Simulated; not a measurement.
# Band structure of 1T-SnS₂ bilayer in an electric field

1T-SnS₂ bilayer; a = 3.667 Å in the plane. Computed with PBE (a plane-wave cutoff of 420 eV and 18 × 18 × 1 k-points). The field stands at right angles to the layer. Each panel has its zero at its own valence-band top.

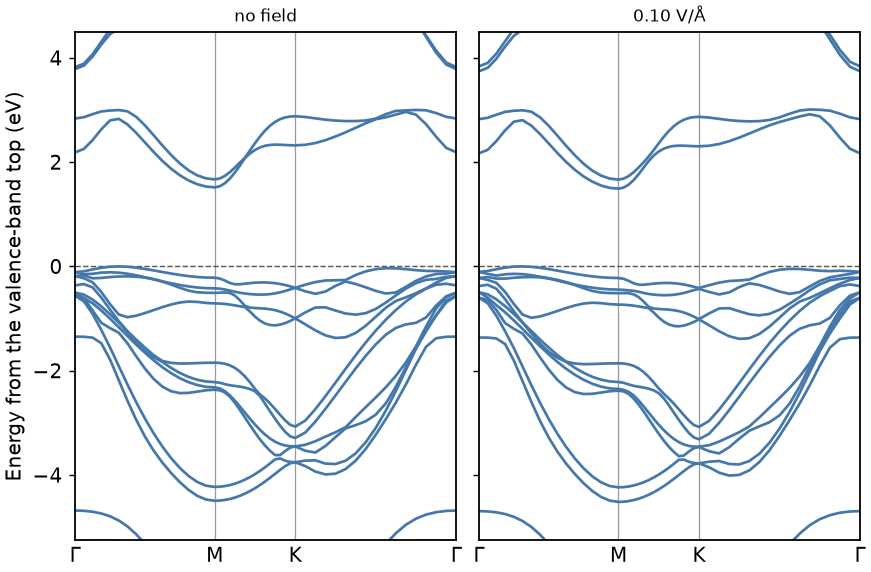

| field | gap on the path (eV) | smallest vertical gap (eV) | valence top | conduction bottom |
| --- | --- | --- | --- | --- |
| no field | 1.52 | 1.73 | between Γ and M (about 31 % of the way from Γ) | M |
| 0.10 V/Å | 1.49 | 1.71 | between Γ and M (about 31 % of the way from Γ) | M |

The gap on this path is largest with no field, 1.52 eV, and smallest with 0.10 V/Å, 1.49 eV. PBE as a rule gives too small a gap, so the measured one is probably larger. Spin–orbit coupling is left out.

Measured cost of the runs behind these results (PBE-D3(BJ), SnS2, 6 atoms, k-mesh 18×18×1, cutoff 420 eV), all on 4 threads of Arm Neoverse V1, shared host:

| run | wall time |
| --- | --- |
| SCF, bands and DOS | 30 s |
| SCF and bands | 19 s |
